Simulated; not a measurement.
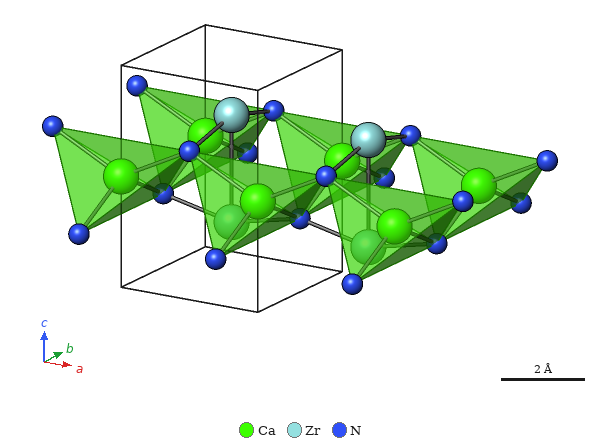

Fig. 1: The structure (polyhedral view of the cell of the calculation, repeated 2 × 1 × 1, seen at an oblique angle; polyhedra are completed across the faces of the cell). An atom can appear more than once, as a periodic image.

## Single-point calculation of CaZr2N2

CaZr2N2 (P-4m2, 5 atoms in the cell), computed with DFT PBE, scalar-relativistic, plane waves, PAW, no spin polarisation.

The structure was made by a generator, so it may or may not be a known phase. Figures and captions count atoms from 1; the log counts them from 0 in places.

## Input file
```yaml
crystal:
  lattice:
    - [3.89172024, 0.0, 0.0]
    - [0.0, 3.89172024, 0.0]
    - [0.0, 0.0, 5.6283226]
  atoms:
    - { symbol: Ca, position: [0.0, 0.0, 0.5] }
    - { symbol: Zr, position: [0.5, 0.5, 0.74137125] }
    - { symbol: Zr, position: [0.5, 0.5, 0.25862875] }
    - { symbol: "N", position: [0.0, 0.5, 0.33099077] }
    - { symbol: "N", position: [0.5, 0.0, 0.66900923] }
basis:
  ecutwfc: 420
kpoints:
  mp_grid: { grid: [4, 4, 4] }
hamiltonian:
  xc: pbe
scf:
  occupations: { method: gaussian, width: 0.1 }
  lower_state_search: "off"
output:
  forces: true
  stress: true
  eigenvalues: true
```

Run on 1 thread of Intel Xeon @ 2.50GHz (Skylake/Cascade Lake), 189 GiB of memory available, shared host.

Command:
```bash
dft run input.yaml --threads 1 --pin off --max-ram 2560MiB --backend cpu --events-out ev --progress --plain --runs-dir out
```

## What the program printed
```
Engine: dft, x86_64-unknown-linux-gnu
Pseudopotentials: kind: paw
Pseudopotential: Ca, paw, valence charge 10, recommended cutoff 420 eV (normal), Ca.paw
Pseudopotential: Zr, paw, valence charge 12, recommended cutoff 420 eV (normal), Zr.paw
Pseudopotential: N, paw, valence charge 5, recommended cutoff 420 eV (normal), N.paw
Functional definition: PBE
  parameter kappa = 0.804
  parameter beta = 0.06672455060314922
  exchange = pbe_x(kappa = kappa, mu = beta*pi^2/3)
  correlation = pbe_c(beta = beta)
Crystal: 5 atoms, lattice volume = 85.244 Å³
Basis set: ecut = 420 eV, 1699 PW (Γ), exchange–correlation on 54×54×80 points (8 copies of the dense FFT grid, shifted against one another)
Bands: 27, of which v1, the nominal top of the filled ones, is band 22 counted from 1 (21 counted from 0)
Symmetry: 8 space group operations
Space group: P-4m2 (ITA 115), of the structure as read, at distance tolerance 4.4e-5 Å
k-points: 18 of 64 (time reversal used)
Non-local potential: Ca, projectors of the file, l = 0: 3, l = 1: 2, l = 2: 2
Non-local potential: Zr, projectors of the file, l = 0: 3, l = 1: 2, l = 2: 2, l = 3: 2
Non-local potential: N, projectors of the file, l = 0: 2, l = 1: 2, l = 2: 1
PAW form: soft (Blöchl's): semilocal exchange-correlation on the pseudo side does not see the compensation charge
PAW one-centre angular grid: Ca, 110 points (default); XC on 64 Gauss nodes
PAW one-centre angular grid: Zr, 590 points (default); XC on 64 Gauss nodes
PAW one-centre angular grid: N, 110 points (default); XC on 64 Gauss nodes
Initial density: superposition of atomic densities (neutral atoms: chi_scale 0, normalization atom), corrected by the library's trained network
Initial wavefunctions: pseudopotential atomic-orbital guess
Functional: x = pbe(κ = 0.804, μ = 0.2195149727645171), c = pbe(β = 0.06672455060314922)
SCF iter   1: F=—  HF=-10952.084681 eV  |F-HF|=—  |Δ(HF+E_count)|=         —  Δρ=8.51e-3  dr2=1.38e-1  ethr=1.77e-3  ⟨swp⟩=5.7  Hψ=2252  notcnv=0
preconditioner: auto → LDOS  [metal: Δε(μ)=0.047 eV  Ē_g=6.570 eV  σ=0.100 eV  W_gap=0.25  n_scr=20 (ndim 8)  ℏωp=18.0 eV  f_vac=0.013  D(μ)=6.76/eV (n_scr^D=90)  β→1.0]
SCF iter   2: F=—  HF=-10952.050615 eV  |F-HF|=—  |Δ(HF+E_count)|=   3.41e-2  Δρ=5.68e-3  dr2=2.83e-2  ethr=3.13e-4  ⟨swp⟩=2.1  Hψ=881  notcnv=0  defer=9
SCF iter   3: F=—  HF=-10952.052756 eV  |F-HF|=—  |Δ(HF+E_count)|=   2.14e-3  Δρ=1.99e-3  dr2=6.55e-3  ethr=6.43e-5  ⟨swp⟩=2.0  Hψ=880  notcnv=0  defer=9
SCF iter   4: F=—  HF=-10952.052778 eV  |F-HF|=—  |Δ(HF+E_count)|=   2.22e-5  Δρ=9.55e-4  dr2=1.06e-3  ethr=1.49e-5  ⟨swp⟩=2.0  Hψ=782  notcnv=0  defer=9
SCF iter   5: F=—  HF=-10952.052764 eV  |F-HF|=—  |Δ(HF+E_count)|=   1.41e-5  Δρ=3.46e-4  dr2=1.27e-4  ethr=2.41e-6  ⟨swp⟩=2.3  Hψ=683  notcnv=0  defer=9
SCF iter   6: F=—  HF=-10952.052807 eV  |F-HF|=—  |Δ(HF+E_count)|=   4.34e-5  Δρ=1.00e-4  dr2=1.09e-5  ethr=2.88e-7  ⟨swp⟩=2.0  Hψ=615  notcnv=0  defer=9
SCF iter   7: F=—  HF=-10952.052766 eV  |F-HF|=—  |Δ(HF+E_count)|=   4.10e-5  Δρ=4.42e-5  dr2=2.41e-6  ethr=2.48e-8  ⟨swp⟩=2.0  Hψ=640  notcnv=0  defer=9
SCF iter   8: F=—  HF=-10952.052766 eV  |F-HF|=—  |Δ(HF+E_count)|=   1.73e-7  Δρ=1.95e-5  dr2=2.77e-7  ethr=5.48e-9  ⟨swp⟩=2.0  Hψ=647  notcnv=0  defer=9
SCF iter   9: F=-10952.052766 eV  HF=-10952.052766 eV  |F-HF|=1.12e-8  |Δ(HF+E_count)|=   8.53e-8  Δρ=6.38e-6  dr2=4.58e-8  ethr=2.27e-10  ⟨swp⟩=6.8  Hψ=2070  notcnv=0
SCF 1 converged in 9 iterations: F = -10952.052766 eV  dr2 = 4.58e-8
  greatest PAW one-centre occupation: 0.996 electrons in one spin orbital (limit 2), on the Zr atom at site 1 (counted from 0), in its partial waves of l = 0
SCF converged after 9 iterations
Free energy (F): -10952.052766 eV
Harris-Foulkes:  -10952.052766 eV  (|F-HF|=1.12e-8)
Internal energy: -10952.017939 eV  (E = F + TS)
E sigma→0 (E₀):  -10952.035353 eV
Entropy (-TS):   -0.034827 eV (-6.965 meV/atom)
Fermi energy:    11.539723 eV
--- Per-component energies (eV) ---
  E_band       = -317.933339
  E_kinetic    = 1232.193342
  E_local      = -3016.513110  (includes V_loc(G=0)·N_el)
  E_nonlocal   = 319.080130
  E_hartree    = 1064.065634
  E_xc         = -588.093428
  E_vxc        = -715.682357  (∫ρ·V_xc dr)
  E_paw        = -7022.482857  (= ΣΔE_a)
  E_vpaw       = -265.143948  (= ΣTr[D̂ρ^β])
  E_aug_tail   = 0.000230  (compensation charges beyond the density's cutoff)
  E_ewald      = -2940.267878
  E_smearing   = -0.034827  (= −TS)
  E_closure    = -0.000000  (closes the sum)
  Σ components = -10952.052766   (vs F -10952.052766, Δ=0.00e0)
--- Forces (eV/Å), atoms counted from 1 ---
  atom   1  Ca     0.00000000     0.00000000     0.00000000
  atom   2  Zr     0.00000000     0.00000000     3.28436446
  atom   3  Zr     0.00000000     0.00000000    -3.28436446
  atom   4  N      0.00000000     0.00000000     0.93966631
  atom   5  N      0.00000000     0.00000000    -0.93966631
  max |Σ_I F_I| component: 4.51e-17 eV/Å
--- Stress (GPa, compression-positive) ---
       31.915545       0.000000       0.000000
        0.000000      31.915545       0.000000
        0.000000       0.000000      27.067960
  P = ⅓ Tr σ = 30.2997 GPa (302.997 kbar)
--- Band table (eV; the first three rows and the last of 18) ---
  k-point 0: bands = ["-37.3880", "-37.1670", "-27.5745", "-16.2877", "-15.6790", "-15.6790", "-15.3544", "-15.3544", "-14.6885", "-8.9566", "-8.9024", "-8.9024", "-3.1806", "-2.8123", "6.7991", "7.7391", "8.5470", "8.5470", "8.8469", "8.8469", "8.9797", "10.3566", "11.1755", "11.9604", "12.8941", "12.8941", "13.7933"]
  k-point 1: bands = ["-37.3616", "-37.1947", "-27.5744", "-16.0929", "-15.6628", "-15.6628", "-15.3718", "-15.3718", "-14.9202", "-8.9589", "-8.9020", "-8.9020", "-3.1598", "-2.8191", "6.8550", "7.3329", "8.6376", "8.6376", "8.8449", "8.8449", "9.8751", "10.5562", "11.4863", "12.0362", "12.9782", "12.9782", "13.6400"]
  k-point 2: bands = ["-37.3203", "-37.2373", "-27.5743", "-15.7505", "-15.6445", "-15.6445", "-15.3915", "-15.3915", "-15.2991", "-8.9612", "-8.9016", "-8.9016", "-3.1382", "-2.8268", "6.9042", "7.0725", "8.7265", "8.7265", "8.8496", "8.8496", "10.6688", "11.0218", "12.1064", "12.1256", "13.1037", "13.1037", "13.4773"]
  k-point 17: bands = ["-37.3083", "-37.2269", "-27.5512", "-15.9406", "-15.9406", "-15.7249", "-15.4580", "-15.4580", "-15.2783", "-9.1769", "-9.1769", "-8.8270", "-0.7747", "-0.7747", "6.0321", "6.5281", "6.7621", "7.5700", "7.8606", "7.8606", "11.6551", "11.8496", "11.8496", "12.7989", "13.5569", "14.0713", "14.0713"]
```

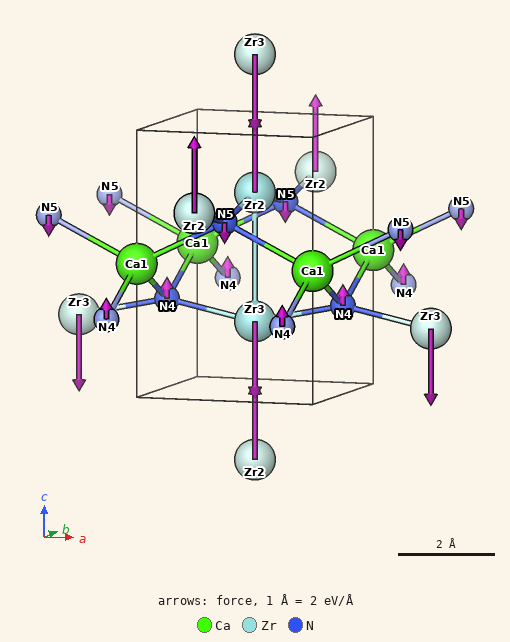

Fig. 2: Forces on the atoms as pink arrows (ball-and-stick view of the cell of the calculation, seen slightly off an axis; neighbours outside the cell are drawn fainter; atoms are numbered from 1 in the order of the input). The largest act on Zr2, Zr3 (3.28 eV/Å). The geometry is not a stationary point of this energy.

## Results in brief

```json
{"quantity": "outcome", "value": "converged"}
{"quantity": "space group (tolerance 0.01 Å)", "value": "P-4m2 (115)"}
{"quantity": "electrons treated", "value": "44"}
{"quantity": "free energy", "value": "−10952.0528 eV"}
{"quantity": "Fermi energy", "value": "11.540 eV"}
{"quantity": "gap on the k-point mesh", "value": "none (metallic)"}
{"quantity": "pressure", "value": "30.30 GPa"}
{"quantity": "largest force (length of the vector)", "value": "3.284 eV/Å"}
{"quantity": "wall time", "value": "9.9 s"}
{"quantity": "peak memory", "value": "0.35 GiB"}
```

## Remarks

The cell is under a pressure of 30 GPa at this level, so it is not at its equilibrium volume.
